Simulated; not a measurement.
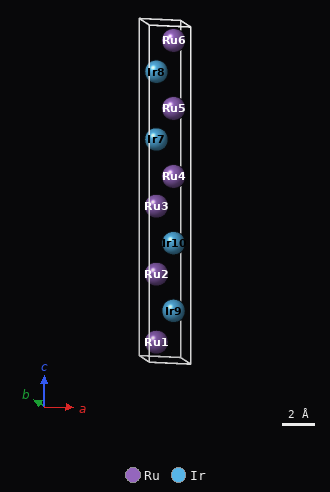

Figure 1. The input geometry (spheres-only view of the cell of the calculation, seen slightly off an axis; atoms are numbered from 1 in the order of the input).

**Run report: Ir$_{2}$Ru$_{3}$, single-point calculation**

System: Ir$_{2}$Ru$_{3}$ (P6₃/mmc, 10 atoms in the cell).
Method: DFT, PBE, plane waves, PAW, no spin polarisation.

The structure was made by a generator, so it may or may not be a known phase. Figures and captions count atoms from 1; the log counts them from 0 in places.

## Log
```
Warning: basis.ecutwfc = 350 eV is below the records' recommended 420 eV, and the density's cutoff is lower with it unless basis.ecutrho_ratio is high enough to keep the records' density cutoff: compare with a run at a higher cutoff
Engine: dft, x86_64-unknown-linux-gnu
Pseudopotentials: kind: paw
Pseudopotential: Ru, paw, valence charge 16, recommended cutoff 420 eV (normal), Ru.paw
Pseudopotential: Ir, paw, valence charge 17, recommended cutoff 420 eV (normal), Ir.paw
Functional definition: PBE
  parameter kappa = 0.804
  parameter beta = 0.06672455060314922
  exchange = pbe_x(kappa = kappa, mu = beta*pi^2/3)
  correlation = pbe_c(beta = beta)
Crystal: 10 atoms, lattice volume = 140.580 Å³
Basis set: ecut = 350 eV, 2065 PW (Γ), exchange–correlation on 36×36×270 points (8 copies of the dense FFT grid, shifted against one another)
Bands: 99, of which v1, the nominal top of the filled ones, is band 82 counted from 1 (81 counted from 0)
Symmetry: 24 space group operations
Space group: P63/mmc (ITA 194), of the structure as read, at distance tolerance 5.2e-5 Å
k-points: 74 of 648
Non-local potential: Ru, projectors of the file, l = 0: 3, l = 1: 2, l = 2: 2, l = 3: 1
Non-local potential: Ir, projectors of the file, l = 0: 3, l = 1: 2, l = 2: 2, l = 3: 1
PAW form: soft (Blöchl's): semilocal exchange-correlation on the pseudo side does not see the compensation charge
PAW one-centre angular grid: Ru, 590 points (default); XC on 64 Gauss nodes
PAW one-centre angular grid: Ir, 590 points (default); XC on 64 Gauss nodes
Initial density: superposition of atomic densities (neutral atoms: chi_scale 0, normalization atom), corrected by the library's trained network
Initial wavefunctions: pseudopotential atomic-orbital guess
Functional: x = pbe(κ = 0.804, μ = 0.2195149727645171), c = pbe(β = 0.06672455060314922)
SCF iter   1: F=—  HF=-83013.656302 eV  |F-HF|=—  |Δ(HF+E_count)|=         —  Δρ=8.60e-3  dr2=2.91e-1  ethr=1.77e-3  ⟨swp⟩=4.9  Hψ=21601  notcnv=0  defer=37
preconditioner: auto → Kerker (q_TF=auto, 2.799 Å⁻¹)  [metal: Δε(μ)=0.003 eV  Ē_g=5.681 eV  σ=0.050 eV  W_gap=0.02  n_scr=60 (ndim 8)  ℏωp=28.7 eV  f_vac=0.000  D(μ)=9.33/eV (n_scr^D=112)]
SCF iter   2: F=—  HF=-83013.666071 eV  |F-HF|=—  |Δ(HF+E_count)|=   9.77e-3  Δρ=4.94e-3  dr2=1.12e-1  ethr=1.77e-4  ⟨swp⟩=1.5  Hψ=8499  notcnv=0  defer=80
SCF iter   3: F=—  HF=-83013.668870 eV  |F-HF|=—  |Δ(HF+E_count)|=   2.80e-3  Δρ=5.75e-4  dr2=3.30e-3  ethr=6.82e-5  ⟨swp⟩=1.0  Hψ=7222  notcnv=0  defer=80
SCF iter   4: F=—  HF=-83013.668644 eV  |F-HF|=—  |Δ(HF+E_count)|=   2.26e-4  Δρ=1.75e-4  dr2=2.74e-4  ethr=2.01e-6  ⟨swp⟩=1.2  Hψ=7851  notcnv=0  defer=80
SCF iter   5: F=—  HF=-83013.668645 eV  |F-HF|=—  |Δ(HF+E_count)|=   1.02e-6  Δρ=6.11e-5  dr2=9.40e-6  ethr=1.67e-7  ⟨swp⟩=1.3  Hψ=7446  notcnv=0  defer=80
SCF iter   6: F=—  HF=-83013.668643 eV  |F-HF|=—  |Δ(HF+E_count)|=   2.60e-6  Δρ=1.32e-5  dr2=4.22e-7  ethr=5.73e-9  ⟨swp⟩=2.0  Hψ=12445  notcnv=0  defer=80
SCF iter   7: F=-83013.668643 eV  HF=-83013.668643 eV  |F-HF|=2.98e-8  |Δ(HF+E_count)|=   2.04e-8  Δρ=3.45e-6  dr2=3.94e-8  ethr=6.10e-11  ⟨swp⟩=6.7  Hψ=22897  notcnv=0
SCF 1 converged in 7 iterations: F = -83013.668643 eV  dr2 = 3.94e-8
  greatest PAW one-centre occupation: 1.000 electrons in one spin orbital (limit 2), on the Ir atom at site 9 (counted from 0), in its partial waves of l = 0
```

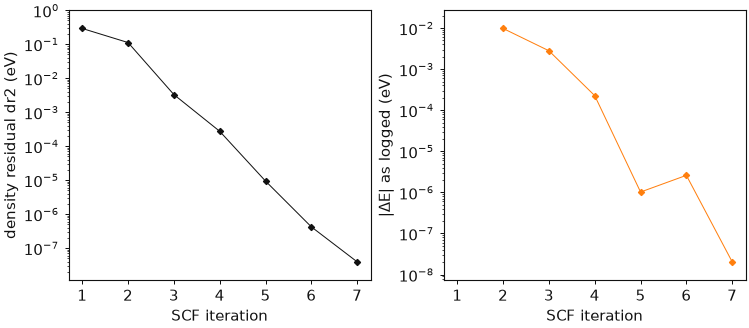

Figure 2. Convergence of the self-consistent field: density residual dr2 and size of the energy change against the SCF iteration. The residual falls at every step.

```
SCF converged after 7 iterations
Free energy (F): -83013.668643 eV
Harris-Foulkes:  -83013.668643 eV  (|F-HF|=2.98e-8)
Internal energy: -83013.592128 eV  (E = F + TS)
E sigma→0 (E₀):  -83013.630385 eV
Entropy (-TS):   -0.076514 eV (-7.651 meV/atom)
Fermi energy:    24.035645 eV
--- Per-component energies (eV) ---
  E_band       = -730.813681
  E_kinetic    = 5572.412994
  E_local      = -12006.685874  (includes V_loc(G=0)·N_el)
  E_nonlocal   = 2346.150752
  E_hartree    = 4123.879486
  E_xc         = -2214.508494
  E_vxc        = -2634.908986  (∫ρ·V_xc dr)
  E_paw        = -57656.643436  (= ΣΔE_a)
  E_vpaw       = -2255.540330  (= ΣTr[D̂ρ^β])
  E_aug_tail   = 0.000651  (compensation charges beyond the density's cutoff)
  E_ewald      = -23178.198206
  E_smearing   = -0.076514  (= −TS)
  E_closure    = 0.000000  (closes the sum)
  Σ components = -83013.668643   (vs F -83013.668643, Δ=0.00e0)
--- Forces (eV/Å), atoms counted from 1 ---
  atom   1  Ru     0.00000000    -0.00000000     0.00696147
  atom   2  Ru     0.00000000    -0.00000000     0.00000000
  atom   3  Ru     0.00000000    -0.00000000    -0.00696147
  atom   4  Ru    -0.00000000     0.00000000     0.00696147
  atom   5  Ru    -0.00000000     0.00000000    -0.00000000
  atom   6  Ru    -0.00000000     0.00000000    -0.00696147
  atom   7  Ir     0.00000000    -0.00000000    -0.00110778
  atom   8  Ir     0.00000000    -0.00000000     0.00110778
  atom   9  Ir    -0.00000000     0.00000000    -0.00110778
  atom  10  Ir    -0.00000000     0.00000000     0.00110778
  max |Σ_I F_I| component: 4.16e-17 eV/Å
--- Stress (GPa, compression-positive) ---
       -0.080396       0.000000       0.000000
        0.000000      -0.080396      -0.000000
        0.000000      -0.000000       0.017399
  P = ⅓ Tr σ = -0.0478 GPa (-0.478 kbar)
--- Band table (eV; the first three rows and the last of 74) ---
  k-point 0: bands = ["-68.8203", "-68.8203", "-68.8203", "-68.8203", "-49.1996", "-49.1995", "-49.1632", "-49.1631", "-49.0844", "-49.0844", "-25.7261", "-25.7257", "-25.7132", "-25.7126", "-25.4014", "-25.4014", "-25.4014", "-25.4014", "-25.4012", "-25.4012", "-25.4011", "-25.4011", "-19.4898", "-19.4890", "-19.2033", "-19.2016", "-18.8806", "-18.8798", "-18.7868", "-18.7868", "-18.7868", "-18.7868", "-18.7582", "-18.7582", "-18.7582", "-18.7582", "-18.6862", "-18.6862", "-18.6861", "-18.6861", "14.3341", "14.5060", "14.9039", "15.1801", "17.0548", "17.1400", "17.2471", "17.3930", "17.7144", "17.9633", "20.1917", "20.3140", "20.3140", "20.3813", "20.3813", "20.4374", "20.4374", "20.5111", "20.5111", "20.6884", "20.7004", "20.7684", "20.9862", "20.9862", "21.0979", "21.0979", "21.1811", "21.1811", "21.2149", "21.2381", "21.5059", "21.5348", "21.5348", "21.5840", "21.5840", "21.7431", "21.7431", "22.1228", "22.1228", "22.6349", "22.6349", "22.7481", "22.7481", "22.9875", "23.3459", "23.5729", "23.5729", "23.7419", "23.7419", "24.3542", "24.3542", "24.5136", "24.5288", "24.5288", "24.7008", "24.7008", "24.8480", "24.8480", "24.8841"]
  k-point 1: bands = ["-68.8203", "-68.8203", "-68.8203", "-68.8203", "-49.1994", "-49.1994", "-49.1631", "-49.1631", "-49.0844", "-49.0844", "-25.7259", "-25.7259", "-25.7130", "-25.7130", "-25.4013", "-25.4013", "-25.4013", "-25.4013", "-25.4011", "-25.4011", "-25.4011", "-25.4011", "-19.4894", "-19.4894", "-19.2025", "-19.2025", "-18.8802", "-18.8802", "-18.7868", "-18.7868", "-18.7868", "-18.7868", "-18.7581", "-18.7581", "-18.7581", "-18.7581", "-18.6861", "-18.6861", "-18.6861", "-18.6861", "14.4034", "14.4034", "15.0568", "15.0568", "17.0952", "17.0952", "17.3088", "17.3088", "17.8547", "17.8547", "20.3308", "20.3308", "20.3381", "20.3381", "20.3381", "20.3381", "20.4848", "20.4848", "20.4848", "20.4848", "20.8050", "20.8050", "21.0163", "21.0163", "21.0163", "21.0163", "21.2079", "21.2079", "21.3428", "21.3428", "21.3428", "21.3428", "21.6993", "21.6993", "21.6993", "21.6993", "22.1105", "22.1105", "22.2966", "22.2966", "22.2966", "22.2966", "23.1665", "23.1665", "23.1665", "23.1665", "24.0963", "24.0963", "24.0963", "24.0963", "24.1204", "24.1204", "24.6480", "24.6480", "24.6480", "24.6480", "24.8658", "24.8658", "24.8658"]
  k-point 2: bands = ["-68.8191", "-68.8191", "-68.8191", "-68.8191", "-49.1961", "-49.1960", "-49.1604", "-49.1603", "-49.0824", "-49.0824", "-25.7234", "-25.7230", "-25.7110", "-25.7104", "-25.4187", "-25.4187", "-25.4186", "-25.4185", "-25.4055", "-25.4055", "-25.4053", "-25.4052", "-19.4843", "-19.4836", "-19.2007", "-19.1991", "-18.8939", "-18.8932", "-18.7951", "-18.7950", "-18.7929", "-18.7928", "-18.7787", "-18.7786", "-18.7630", "-18.7630", "-18.7057", "-18.7056", "-18.6898", "-18.6897", "14.4538", "14.6236", "15.0213", "15.2963", "17.1534", "17.2454", "17.3346", "17.4826", "17.8000", "18.0627", "20.1037", "20.2383", "20.3047", "20.3200", "20.3797", "20.3990", "20.4690", "20.5253", "20.5832", "20.6036", "20.6116", "20.6281", "20.8360", "21.0520", "21.0559", "21.0814", "21.1602", "21.1619", "21.2458", "21.4272", "21.4859", "21.4866", "21.5598", "21.6124", "21.6533", "21.7085", "21.8166", "22.0004", "22.0529", "22.5723", "22.6020", "22.6965", "22.7136", "22.7669", "23.0097", "23.5573", "23.5770", "23.6404", "23.7156", "23.7588", "24.3535", "24.4855", "24.5343", "24.6954", "24.7290", "24.8847", "24.9122", "25.1728", "25.3615"]
  k-point 73: bands = ["-68.7761", "-68.7761", "-68.7761", "-68.7761", "-49.0594", "-49.0594", "-49.0383", "-49.0383", "-49.0382", "-49.0382", "-25.7977", "-25.7977", "-25.7934", "-25.7934", "-25.7900", "-25.7900", "-25.7892", "-25.7892", "-25.6301", "-25.6301", "-25.6260", "-25.6260", "-19.3407", "-19.3407", "-19.3404", "-19.3404", "-19.3026", "-19.3026", "-19.2198", "-19.2198", "-19.2197", "-19.2197", "-19.1050", "-19.1050", "-19.0944", "-19.0944", "-18.9442", "-18.9442", "-18.9441", "-18.9441", "18.0196", "18.0196", "18.5885", "18.5885", "18.6245", "18.6245", "18.7132", "18.7132", "18.8838", "18.8838", "19.0039", "19.0039", "19.0352", "19.0352", "19.3041", "19.3041", "19.5269", "19.5269", "19.8777", "19.8777", "20.1255", "20.1255", "20.7179", "20.7179", "20.7320", "20.7320", "20.9618", "20.9618", "21.0626", "21.0626", "22.1212", "22.1212", "22.3544", "22.3544", "22.6387", "22.6387", "23.4050", "23.4050", "24.5123", "24.5123", "24.5599", "24.5599", "24.6267", "24.6267", "24.7682", "24.7682", "24.8707", "24.8707", "24.9175", "24.9175", "29.0403", "29.0403", "30.0393", "30.0393", "30.7092", "30.7092", "30.7833", "30.7833", "31.1020"]
```

This output came from the following input.

## Input file
```yaml
crystal:
  lattice:
    - [2.7355786765, 0.0, 0.0]
    - [-1.3677893382, 2.3690806279, 0.0]
    - [0.0, 0.0, 21.6918206323]
  atoms:
    - { symbol: Ru, position: [0.3333333333, 0.6666666667, 0.0482924351] }
    - { symbol: Ru, position: [0.3333333333, 0.6666666667, 0.25] }
    - { symbol: Ru, position: [0.3333333333, 0.6666666667, 0.4517075649] }
    - { symbol: Ru, position: [0.6666666667, 0.3333333333, 0.5482924351] }
    - { symbol: Ru, position: [0.6666666667, 0.3333333333, 0.75] }
    - { symbol: Ru, position: [0.6666666667, 0.3333333333, 0.9517075649] }
    - { symbol: Ir, position: [0.3333333333, 0.6666666667, 0.6495711979] }
    - { symbol: Ir, position: [0.3333333333, 0.6666666667, 0.8504288021] }
    - { symbol: Ir, position: [0.6666666667, 0.3333333333, 0.1495711979] }
    - { symbol: Ir, position: [0.6666666667, 0.3333333333, 0.3504288021] }
basis:
  ecutwfc: "350 eV"
kpoints:
  mp_grid: { grid: [18, 18, 2] }
hamiltonian:
  xc: pbe
scf:
  occupations: { method: fermi_dirac, width: 0.05 }
output:
  forces: true
  eigenvalues: true
  stress: true
```

Launched with:
```bash
dft run input.yaml --threads 1 --pin off --max-ram 2560MiB --backend cpu --events-out ev --progress --plain --runs-dir out
```

## Results in brief

- outcome: converged
- space group (tolerance 0.01 Å): P6₃/mmc (194)
- electrons treated: 164
- free energy: −83013.6686 eV
- Fermi energy: 24.036 eV
- gap on the k-point mesh: none (metallic)
- pressure: −0.05 GPa
- largest force (length of the vector): 0.007 eV/Å
- hardware: 1 thread of Intel Xeon (Sapphire Rapids), 128 GiB of memory available, shared host
- wall time: 23 s
- peak memory: 0.84 GiB

## Notes

Settings chosen away from the usual ones: scf.occupations.method set to fermi_dirac (from gaussian); scf.occupations.width set to 0.05 (from 0.1); basis.ecutwfc set to 350 eV (from 420). These settings are looser than, or depart from, a standard set-up, so the numbers are not reference values for this system. Warnings of the run: the cutoff is below the recommended one. Spin–orbit coupling is left out, which matters for Ir.
